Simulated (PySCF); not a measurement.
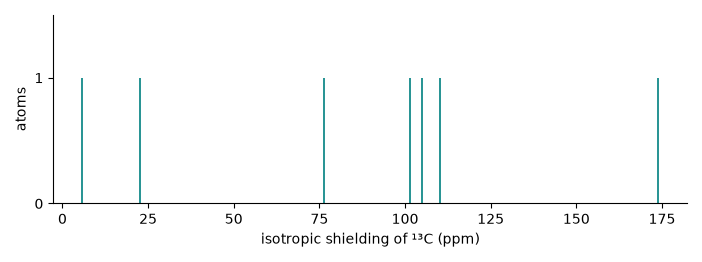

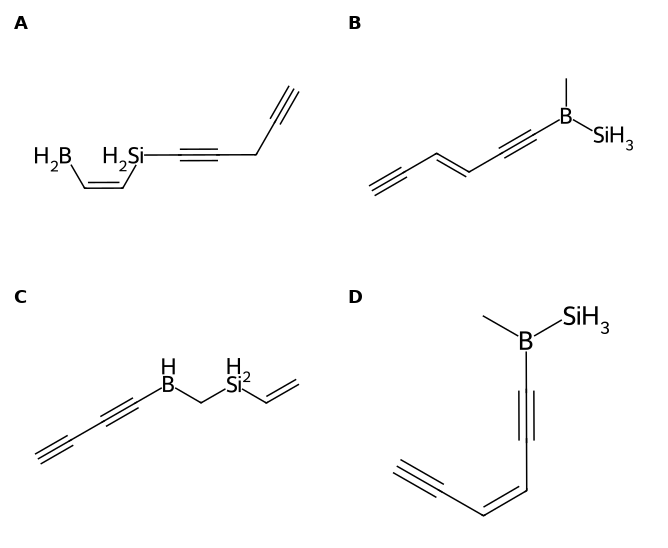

The sticks are computed shieldings of one of the molecules, for one fixed geometry (GFN2-xTB) with near-equal lines merged to their mean. Low shielding means a high chemical shift. Method: GIAO PBE0/pcSseg-1 NMR shielding, non-relativistic, gas phase (PySCF 2.14.0).

Which molecule gives this pattern?

A, `B/C=C\[SiH2]C#CCC#C`. Its 7 C atoms give lines at 5.7, 22.7, 76.2, 101.4, 105.1, 110.2, 174.0 ppm.

The geometry is semi-empirical. Around B, Si such bond lengths and angles can be off by a tenth of an ångström or more and by several degrees, and values that hang on the shape move with them.

Timing: 4 timed runs behind this (PBE0/pcSseg-1 NMR shielding; inputs of 18 atoms) needed 91 s to 2.6 min of wall time each, on one thread of Intel Xeon at 2.5 GHz. The hosts were shared, so the times are rough.
